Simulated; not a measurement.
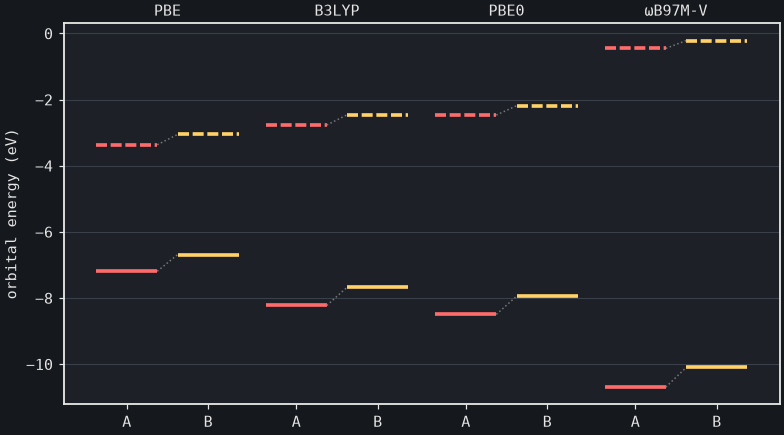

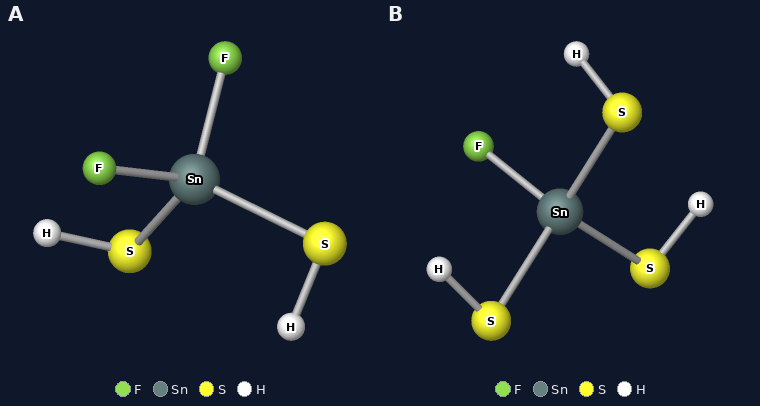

One change: A, SnH₂S₂F₂ (SMILES [F][Sn]([F])([SH])[SH]), becomes B, SnH₃S₃F (SMILES [F][Sn]([SH])([SH])[SH]). F on Sn is replaced by SH. HOMO (solid) and LUMO (dashed) computed in def2-TZVPP at PBE0-D4/def2-TZVP geometries, both minima by their frequencies, gas phase.

> What does the change do to HOMO and LUMO?

PBE: the HOMO rises by 0.50 eV, the LUMO rises by 0.31 eV, and the separation goes from 3.83 to 3.63 eV. B3LYP: the HOMO rises by 0.55 eV, the LUMO rises by 0.31 eV, and the separation goes from 5.46 to 5.21 eV. PBE0: the HOMO rises by 0.55 eV, the LUMO rises by 0.28 eV, and the separation goes from 6.03 to 5.76 eV. ωB97M-V: the HOMO rises by 0.59 eV, the LUMO rises by 0.24 eV, and the separation goes from 10.24 to 9.88 eV.

> Do the functionals agree on the effect?

They agree on the direction for both levels; the HOMO shift lies between 0.50 and 0.59 eV and the LUMO shift between 0.24 and 0.31 eV, while the separations themselves differ by up to 6.4 eV between functionals.

Note: core potentials past krypton; spin-orbit coupling is left out, and with Sn it can shift these values.
